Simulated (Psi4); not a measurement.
**Property calculation of AlN2H4Cl**

- system: AlN2H4Cl, SMILES [NH2][Al]([NH2])[Cl]
- method: PBE0/def2-TZVPP, RKS, dispersion D4 (Psi4 1.11)

The geometry was optimised with PBE0/def2-TZVP.

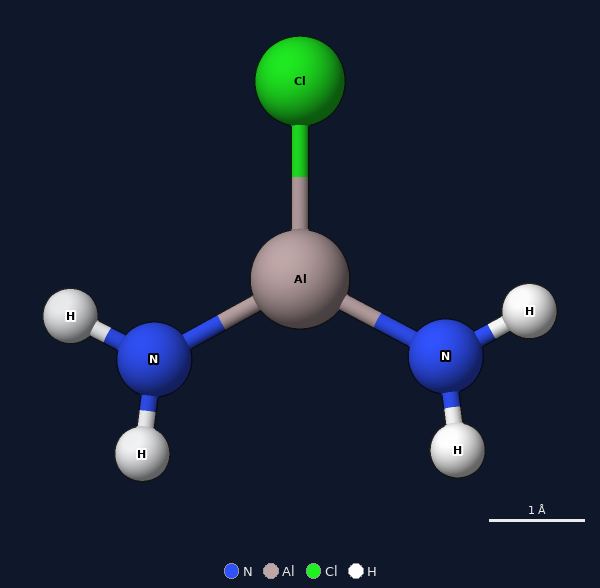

Figure 1. The structure as given in the input (ball-and-stick view, seen on its broad side). Sticks mark near contacts.

## The input (run.py)
```python
import psi4

psi4.set_memory('3300 MB')
psi4.set_num_threads(2)
psi4.set_output_file('alclh4n2.out', False)

mol = psi4.geometry("""
N     -0.99460443     2.80094072    -0.32923375
Al    -0.44615111    -0.44936175    -0.74184790
N      1.56229328    -2.22403379     1.22083489
Cl    -2.27857318    -2.30352323    -3.72950679
H     -2.14404547     3.82851710    -1.44184025
H     -0.24200211     3.88586651     1.03843096
H      2.54632280    -1.54734744     2.69993486
H      1.88575203    -4.08419137     0.99673604
units bohr
symmetry c1
""")

psi4.set_options(dict(basis='def2-TZVPP', scf_type='df', dft_radial_points=99, dft_spherical_points=590))

e, wfn = psi4.energy('pbe0-d4', molecule=mol, return_wfn=True)
psi4.oeprop(wfn, 'DIPOLE', 'MULLIKEN_CHARGES', 'LOWDIN_CHARGES', 'WIBERG_LOWDIN_INDICES')
print('E =', round(e, 9))
```

Hardware: 2 threads of Intel Xeon @ 2.50GHz (Skylake/Cascade Lake), 189 GiB of memory available, shared host.

Command:
```bash
python run.py
```

## What the program printed
```
Psi4 1.11 release

   => Loading Basis Set <=

    Name: DEF2-TZVPP
    Role: ORBITAL
    Keyword: BASIS

   => PBE0-D4(BJ,EEQ)ATM: Empirical Dispersion <=

        a1 =       0.400856
        a2 =       5.029288
       alp =      16.000000
        s6 =       1.000000
        s8 =       1.200655
        s9 =       1.000000
        ga =       3.000000
        gc =       2.000000
        wf =       6.000000

         ---------------------------------------------------------
                                   SCF
                              RKS Reference
                        2 Threads,   3147 MiB Core
         ---------------------------------------------------------

  ==> Geometry <==

    Molecular point group: c1
    Full point group: C1

    Geometry (in Bohr), charge = 0, multiplicity = 1:

       Center              X                  Y                   Z               Mass
    ------------   -----------------  -----------------  -----------------  -----------------
         N           -0.125284448508     3.678697064433     1.103170526027    14.003074004430
         AL           0.423168871492     0.428394594433     0.690556376027    26.981538530000
         N            2.431613261492    -1.346277445567     2.653239166027    14.003074004430
         CL          -1.409253198508    -1.425766885567    -2.297102513973    34.968852682000
         H           -1.274725488508     4.706273444433    -0.009435973973     1.007825032230
         H            0.627317871492     4.763622854433     2.470835236027     1.007825032230
         H            3.415642781492    -0.669591095567     4.132339136027     1.007825032230
         H            2.755072011492    -3.206435025567     2.429140316027     1.007825032230

  Running in c1 symmetry.

  Rotational constants: A =      0.19914  B =      0.10642  C =      0.06936 [cm^-1]
  Rotational constants: A =   5969.97916  B =   3190.43038  C =   2079.25422 [MHz]
  Nuclear repulsion =  197.337394423457994

  Charge       = 0
  Multiplicity = 1
  Electrons    = 48
  Nalpha       = 24
  Nbeta        = 24

  ==> Algorithm <==

  SCF Algorithm Type is DF.
  DIIS enabled.
  MOM disabled.
  Fractional occupation disabled.
  Guess Type is SAD.
  Energy threshold   = 1.00e-06
  Density threshold  = 1.00e-06
  Integral threshold = 1.00e-12

  ==> Primary Basis <==

  Basis Set: DEF2-TZVPP
    Blend: DEF2-TZVPP
    Number of shells: 74
    Number of basis functions: 202
    Number of Cartesian functions: 228
    Spherical Harmonics?: true
    Max angular momentum: 3

  ==> DFT Potential <==

   => LibXC <=

    Version 7.1.2

   => Composite Functional: PBE0-D4BJEEQATM <=

    PBE0-d4bjeeqatm Hyb-GGA Exchange-Correlation Functional

    Deriv               =              1
    GGA                 =           TRUE
    Meta                =          FALSE

    Exchange Hybrid     =           TRUE
    MP2 Hybrid          =          FALSE

   => Exchange Functionals <=

    0.7500   Perdew, Burke & Ernzerhof

   => Exact (HF) Exchange <=

    0.2500               HF

   => Correlation Functionals <=

    1.0000   Perdew, Burke & Ernzerhof

   => LibXC Density Thresholds  <==

    XC_HYB_GGA_XC_PBEH:  1.00E-15

   => Molecular Quadrature <=

    Radial Scheme          =       TREUTLER
    Pruning Scheme         =           NONE
    Nuclear Scheme         =       TREUTLER

    Blocking Scheme        =         OCTREE
    BS radius alpha        =              1
    Pruning alpha          =              1
    Radial Points          =             99
    Spherical Points       =            590
    Total Points           =         444016
    Total Blocks           =           3190
    Max Points             =            256
    Max Functions          =            186
    Weights Tolerance      =       1.00E-15

   => Loading Basis Set <=

    Name: (DEF2-TZVPP AUX)
    Role: JKFIT
    Keyword: DF_BASIS_SCF

  ==> Integral Setup <==

  DFHelper Memory: AOs need 0.145 GiB; user supplied 0.649 GiB.
  SCF_SUBTYPE=INCORE selected. In-core MEM_DF algorithm will be used.
  Using in-core AOs.

  ==> MemDFJK: Density-Fitted J/K Matrices <==

    J tasked:                   Yes
    K tasked:                   Yes
    wK tasked:                   No
    Memory [MiB]:               664
    Algorithm:                 Core
    Schwarz Cutoff:           1E-12
    Mask sparsity (%):       8.0286
    Fitting Condition:        1E-10

   => Auxiliary Basis Set <=

  Basis Set: (DEF2-TZVPP AUX)
    Blend: DEF2-UNIVERSAL-JKFIT
    Number of shells: 150
    Number of basis functions: 482
    Number of Cartesian functions: 576
    Spherical Harmonics?: true
    Max angular momentum: 4

  Cached 100.0% of DFT collocation blocks in 1.656 [GiB].

  Minimum eigenvalue in the overlap matrix is 9.7120153476E-04.
  Reciprocal condition number of the overlap matrix is 1.4706182646E-04.
    Using symmetric orthogonalization.

  ==> Pre-Iterations <==

  SCF Guess: Superposition of Atomic Densities via on-the-fly atomic UHF (no occupation information).

   -------------------------
    Irrep   Nso     Nmo
   -------------------------
     A        202     202
   -------------------------
    Total     202     202
   -------------------------

  ==> Iterations <==

                           Total Energy        Delta E     RMS |[F,P]|

   @DF-RKS iter SAD:  -813.60808553456388   -8.13608e+02   0.00000e+00
   @DF-RKS iter   1:  -813.78658750796910   -1.78502e-01   6.08409e-03 DIIS/ADIIS
   @DF-RKS iter   2:  -813.08025831556745    7.06329e-01   7.95124e-03 DIIS/ADIIS
   @DF-RKS iter   3:  -814.36901868616280   -1.28876e+00   8.02824e-04 DIIS/ADIIS
   @DF-RKS iter   4:  -814.37969437558138   -1.06757e-02   2.85512e-04 DIIS/ADIIS
   @DF-RKS iter   5:  -814.38088178635314   -1.18741e-03   3.80819e-05 DIIS
   @DF-RKS iter   6:  -814.38089722575819   -1.54394e-05   1.41741e-05 DIIS
   @DF-RKS iter   7:  -814.38090066320058   -3.43744e-06   3.49571e-06 DIIS
   @DF-RKS iter   8:  -814.38090087240460   -2.09204e-07   3.20184e-07 DIIS
  Energy and wave function converged.

  ==> Post-Iterations <==

   Electrons on quadrature grid:
      Ntotal   =   48.0000002161 ; deviation = 2.161e-07

    Orbital Energies [Eh]
    ---------------------

    Doubly Occupied:

       1A   -101.675610     2A    -56.143632     3A    -14.352847
       4A    -14.352841     5A     -9.503279     6A     -7.233799
       7A     -7.230876     8A     -7.230565     9A     -4.175332
      10A     -2.708576    11A     -2.705105    12A     -2.702264
      13A     -0.856803    14A     -0.846992    15A     -0.816475
      16A     -0.498139    17A     -0.489513    18A     -0.468505
      19A     -0.404356    20A     -0.378270    21A     -0.337502
      22A     -0.328519    23A     -0.287211    24A     -0.266839

    Virtual:

      25A     -0.003003    26A      0.032600    27A      0.053549
      28A      0.062620    29A      0.095762    30A      0.110213
      31A      0.118046    32A      0.151234    33A      0.157855
      34A      0.187212    35A      0.197624    36A      0.213410
      37A      0.233636    38A      0.234957    39A      0.242428
      40A      0.316648    41A      0.344567    42A      0.374451
      43A      0.380694    44A      0.394722    45A      0.399153
      46A      0.453250    47A      0.457515    48A      0.460482
      49A      0.475637    50A      0.475803    51A      0.477969
      52A      0.503149    53A      0.516962    54A      0.543204
      55A      0.547398    56A      0.564501    57A      0.589413
      58A      0.596920    59A      0.614606    60A      0.634639
      61A      0.703151    62A      0.741594    63A      0.743039
      64A      0.754579    65A      0.767657    66A      0.811516
      67A      0.830902    68A      0.852494    69A      0.867836
      70A      0.870478    71A      0.944427    72A      0.967262
      73A      0.992956    74A      1.014965    75A      1.054318
      76A      1.061965    77A      1.067729    78A      1.099104
      79A      1.101220    80A      1.176753    81A      1.187910
      82A      1.206757    83A      1.263178    84A      1.330893
      85A      1.341748    86A      1.350400    87A      1.438997
      88A      1.525964    89A      1.548081    90A      1.554486
      91A      1.594238    92A      1.604912    93A      1.660962
      94A      1.682810    95A      1.772263    96A      1.799640
      97A      1.830494    98A      1.835675    99A      1.872299
     100A      1.934760   101A      1.943427   102A      1.946182
     103A      2.059026   104A      2.111480   105A      2.118440
     106A      2.141808   107A      2.170342   108A      2.202527
     109A      2.241281   110A      2.269383   111A      2.270730
     112A      2.275862   113A      2.290399   114A      2.314544
     115A      2.382772   116A      2.407242   117A      2.496753
     118A      2.561401   119A      2.592387   120A      2.697740
     121A      2.818838   122A      2.940623   123A      2.964724
     124A      3.007339   125A      3.030413   126A      3.041899
     127A      3.044152   128A      3.082142   129A      3.162752
     130A      3.194658   131A      3.279145   132A      3.293189
     133A      3.317271   134A      3.323095   135A      3.337100
     136A      3.344851   137A      3.346776   138A      3.380404
     139A      3.520040   140A      3.521614   141A      3.566148
     142A      3.678325   143A      3.725170   144A      3.729768
     145A      3.826191   146A      3.827018   147A      3.885010
     148A      3.889431   149A      3.898960   150A      3.906320
     151A      3.944697   152A      3.947342   153A      3.982362
     154A      4.126679   155A      4.225664   156A      4.254070
     157A      4.259107   158A      4.337403   159A      4.338236
     160A      4.490541   161A      4.495222   162A      4.552748
     163A      4.564850   164A      4.565279   165A      4.570831
     166A      4.707629   167A      4.743801   168A      4.806619
     169A      4.845618   170A      4.973582   171A      4.973717
     172A      5.441284   173A      5.442832   174A      5.515029
     175A      5.524834   176A      5.596063   177A      5.603350
     178A      5.702444   179A      5.730876   180A      5.733710
     181A      5.735823   182A      6.103908   183A      6.166209
     184A      6.483862   185A      6.488688   186A      6.553945
     187A      6.642209   188A      8.107969   189A      8.127439
     190A      8.203413   191A      8.250030   192A      8.266140
     193A      8.580228   194A      9.241012   195A      9.669829
     196A      9.884118   197A     10.794249   198A     10.856296
     199A     11.182480   200A     24.995205   201A     32.572852
     202A     32.675695

    Final Occupation by Irrep:
              A
    DOCC [    24 ]
    NA   [    24 ]
    NB   [    24 ]

  @DF-RKS Final Energy:  -814.38090087240460

   => Energetics <=

    Nuclear Repulsion Energy =            197.3373944234579938
    One-Electron Energy =               -1518.1976949413774491
    Two-Electron Energy =                 553.3697965453505958
    DFT Exchange-Correlation Energy =     -46.8855734761697249
    Empirical Dispersion Energy =          -0.0048234236659269
    VV10 Nonlocal Energy =                  0.0000000000000000
    Total Energy =                       -814.3809008724045952

Computation Completed

Properties will be evaluated at   0.000000,   0.000000,   0.000000 [a0]

Properties computed using the SCF density matrix

 Multipole Moments:

 ------------------------------------------------------------------------------------
     Multipole            Electronic (a.u.)      Nuclear  (a.u.)        Total (a.u.)
 ------------------------------------------------------------------------------------

 L = 1.  Multiply by 2.5417464519 to convert [e a0] to [Debye]
 Dipole X            :         -2.7615508            3.2114998            0.4499490
 Dipole Y            :         -2.7943125            3.2519002            0.4575877
 Dipole Z            :         -4.5030657            5.2442367            0.7411710
 Magnitude           :                                                    0.9803954

 ------------------------------------------------------------------------------------

	total time  =         40 seconds =       0.67 minutes

Properties will be evaluated at   0.000000,   0.000000,   0.000000 [a0]
OEProp: No title given, name of density matrix used for the following properties is 'SCF density'

 Multipole Moments:

 ------------------------------------------------------------------------------------
     Multipole            Electronic (a.u.)      Nuclear  (a.u.)        Total (a.u.)
 ------------------------------------------------------------------------------------

 L = 1.  Multiply by 2.5417464519 to convert [e a0] to [Debye]
 Dipole X            :         -2.7615508            3.2114998            0.4499490
 Dipole Y            :         -2.7943125            3.2519002            0.4575877
 Dipole Z            :         -4.5030657            5.2442367            0.7411710
 Magnitude           :                                                    0.9803954

 ------------------------------------------------------------------------------------
  Mulliken Charges: (a.u.)
   Center  Symbol    Alpha    Beta     Spin     Total
       1     N     3.72971  3.72971  0.00000 -0.45941
       2    AL     6.19936  6.19936  0.00000  0.60127
       3     N     3.72970  3.72970  0.00000 -0.45941
       4    CL     8.64948  8.64948  0.00000 -0.29896
       5     H     0.41914  0.41914  0.00000  0.16172
       6     H     0.42673  0.42673  0.00000  0.14654
       7     H     0.42673  0.42673  0.00000  0.14654
       8     H     0.41914  0.41914  0.00000  0.16172

   Total alpha = 24.00000, Total beta = 24.00000, Total charge =  0.00000

  Lowdin Charges: (a.u.)
   Center  Symbol    Alpha    Beta     Spin     Total
       1     N     3.43178  3.43178  0.00000  0.13644
       2    AL     6.68001  6.68001  0.00000 -0.36001
       3     N     3.43178  3.43178  0.00000  0.13644
       4    CL     8.35488  8.35488  0.00000  0.29025
       5     H     0.52425  0.52425  0.00000 -0.04849
       6     H     0.52653  0.52653  0.00000 -0.05307
       7     H     0.52654  0.52654  0.00000 -0.05307
       8     H     0.52424  0.52424  0.00000 -0.04849

  Total alpha = 24.00000, Total beta = 24.00000, Total charge =  0.00000

  Wiberg Bond Indices using Orthogonal Lowdin Orbitals:

  Irrep: 1 Size: 8 x 8

                 1                   2                   3                   4                   5

    1     0.00000000000000     1.40944451026186     0.04735090460477     0.04403179632957     1.14316645341113
    2     1.40944451026186     0.00000000000000     1.40945540823846     1.97317888229874     0.17994795168738
    3     0.04735090460477     1.40945540823846     0.00000000000000     0.04403549831534     0.00447371196364
    4     0.04403179632957     1.97317888229874     0.04403549831534     0.00000000000000     0.00543506542149
    5     1.14316645341113     0.17994795168738     0.00447371196364     0.00543506542149     0.00000000000000
    6     1.14888127145020     0.17712496030335     0.00390958532111     0.00637436476013     0.13282308720876
    7     0.00390927375644     0.17711656322933     1.14888811080809     0.00637505560995     0.00041192812419
    8     0.00447366297228     0.17995470838858     1.14315759325675     0.00543611291652     0.00093960659442

                 6                   7                   8

    1     1.14888127145020     0.00390927375644     0.00447366297228
    2     0.17712496030335     0.17711656322933     0.17995470838858
    3     0.00390958532111     1.14888811080809     1.14315759325675
    4     0.00637436476013     0.00637505560995     0.00543611291652
    5     0.13282308720876     0.00041192812419     0.00093960659442
    6     0.00000000000000     0.00046955564400     0.00041192013950
    7     0.00046955564400     0.00000000000000     0.13282313118591
    8     0.00041192013950     0.13282313118591     0.00000000000000

  Atomic Valences:

 #  #
 Irrep: 1
      1:    3.801257872786258
      2:    5.506222984407704
      3:    3.801270812508169
      4:    2.084866775651745
      5:    1.467197804411007
      6:    1.469994744827067
      7:    1.469993618357921
      8:    1.467196735453956
```

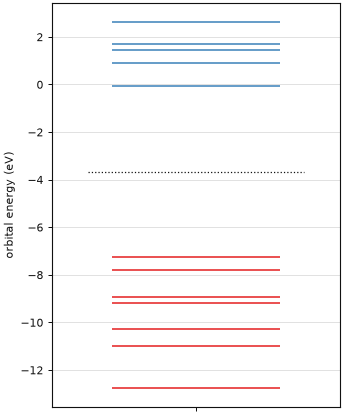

Figure 2. Orbital energies near the frontier; the dotted line parts filled from empty levels, and levels within 0.02 eV of each other stand side by side. Highest filled −7.26 eV, lowest empty −0.08 eV, 7.18 eV apart.

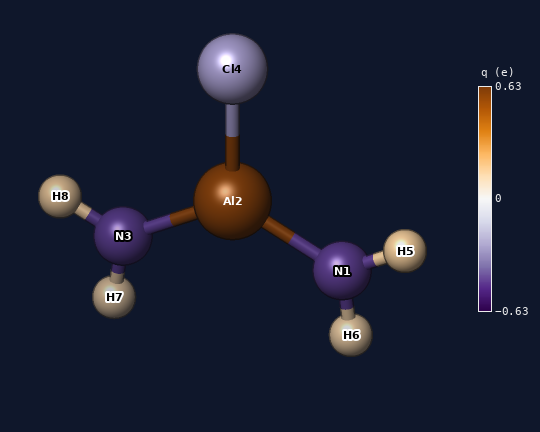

Figure 3. Mulliken charges, as the colour of each atom (ball-and-stick view, seen at an oblique angle; atoms are numbered from 1 in the order of the input). By element: N −0.46, Al +0.60, Cl −0.30 and H +0.15 to +0.16 e.

## Summary

| quantity | value |
| --- | --- |
| outcome | converged |
| total energy | −814.380901 hartree |
| dispersion energy | −0.004823 hartree |
| basis functions | 202 |
| HOMO | −7.26 eV |
| LUMO | −0.08 eV |
| dipole moment | 2.49 D |
| wall time | 44 s (CPU time 93 s) |
| peak memory | 2.1 GiB |
